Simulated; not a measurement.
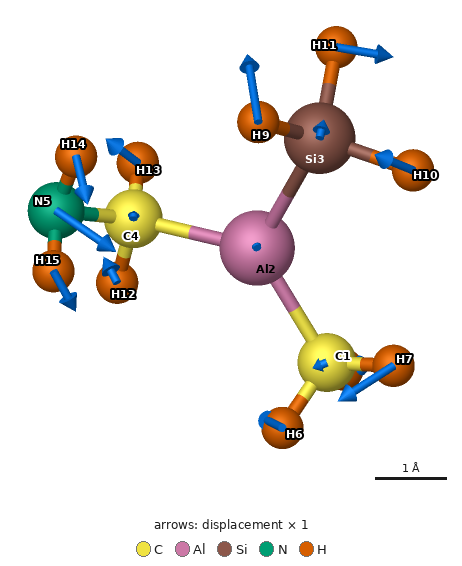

A relaxation of C2H10AlNSi (coarse preliminary run). The starting structure is drawn; blue arrows show the displacements, at their true length. The two geometries are superimposed by the best rigid fit.

A ball-and-stick model, seen at a tilt.

The start comes from a force field.

Theory: RKS PBE-D4/def2-SVP.

Input
```yaml
crystal:
  periodic: [false, false, false]
  atoms:
    - {symbol: C, position_ang: [-1.697000, 0.402700, 1.500900]}
    - {symbol: Al, position_ang: [-0.168900, -0.042300, 0.382100]}
    - {symbol: Si, position_ang: [1.889800, 0.976400, 0.779400]}
    - {symbol: C, position_ang: [-0.275600, -1.371000, -1.101500]}
    - {symbol: N, position_ang: [0.000500, -0.822100, -2.413900]}
    - {symbol: H, position_ang: [-2.536600, 0.884900, 0.834200]}
    - {symbol: H, position_ang: [-1.420700, 1.204700, 2.249300]}
    - {symbol: H, position_ang: [-2.092100, -0.441100, 1.993900]}
    - {symbol: H, position_ang: [2.361200, 1.711400, -0.371000]}
    - {symbol: H, position_ang: [1.796300, 1.920500, 1.936500]}
    - {symbol: H, position_ang: [2.900000, -0.060500, 1.151900]}
    - {symbol: H, position_ang: [-1.380000, -1.735200, -1.104200]}
    - {symbol: H, position_ang: [0.267100, -2.216600, -0.895800]}
    - {symbol: H, position_ang: [0.957800, -0.453800, -2.337200]}
    - {symbol: H, position_ang: [-0.623700, -0.008700, -2.575200]}
basis:
  gaussian: {orbitals: def2-SVP}
hamiltonian: {xc: pbe, dispersion: d4}
relax: {f_tol: 0.03, max_steps: 200}
```

Command:
```bash
dft run in.yaml --threads 4 --pin off --events-out ev --progress --plain --max-ram 10444MiB
```

> Describe the change and its energy.

The largest move after the best rigid fit is that of H9, 1.25 Å. Largest moves by element: H 1.25 Å, N 1.10 Å, Si 0.31 Å, C 0.22 Å, Al 0.09 Å. Among the contacts that change: Al2–N5 2.908 → 2.051 Å, Al2–Si3 2.331 → 2.457 Å, C4–H13 1.026 → 1.105 Å, C4–N5 1.449 → 1.526 Å. Among the angles between lasting bonds that change: Al2–C4–N5 114.3° → 70.3°, Al2–C4–H12 105.1° → 120.5°, Al2–C4–H13 111.8° → 125.1°. Among other motions, groups turn about C1–Al2 by about 45°, Al2–Si3 by about 35°. After 26 accepted moves (29 points after the start) the energy has fallen by 1.203 eV. Largest force component: 4.1 eV/Å at the start, 0.023 eV/Å at the end. The line search rejected the trial steps at points 16, 25, 27 of the run, counted from 0. The forces were under the threshold at step 23 (counted from 0), but the run went on from there.

The run behind this (15 atoms in its input) needed 22 s of wall time on 4 threads of AMD EPYC 9R45. The host was shared, and the program was a development build.
